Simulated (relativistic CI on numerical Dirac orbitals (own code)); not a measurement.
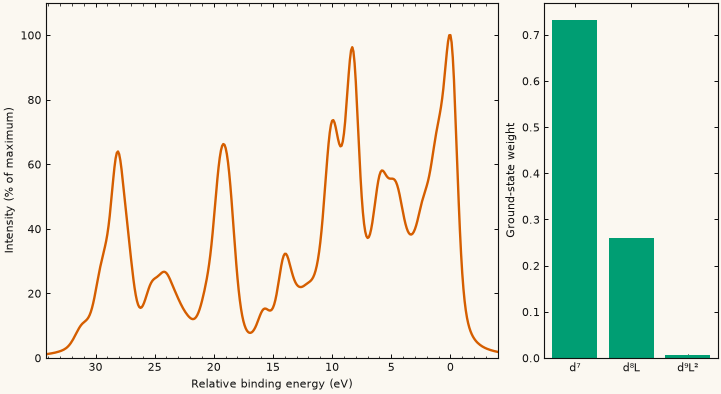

2p photoemission of nominal Ni³⁺ (d⁷) with Δ = 1, U_dd = 7.5, U_pd = 8.8, 10Dq = 0.5 (ligand 0), V(eg) = 0.88, V(t2g) = −1.49 eV, final-state hopping scaled by 1. Charge-transfer multiplet model of a cubic metal–ligand cluster, up to 2 ligand holes (L), atomic integrals computed for Dirac–Coulomb–Breit ions and scaled by 0.8, 300 K, Voigt broadening (Lorentzian 0.6 eV, Gaussian 0.8 eV). Energies are counted from the highest peak in the lower part of the range.

Q: Describe the spectrum and the ground state.

A: The main maxima lie at 0.0 eV (100), 5.8 eV (58), 8.3 eV (96), 9.9 eV (74), 14.0 eV (32), 15.7 eV (15), 19.2 eV (66), 24.2 eV (27) and 28.1 eV (64), heights in % of the largest. The features below about 16 eV belong to the 2p₃/₂ hole, those above mostly to the 2p₁/₂ hole. The ground state is 73 % d⁷, 26 % d⁸L and 1 % d⁹L², with 7.27 d electrons and S = 1.50.
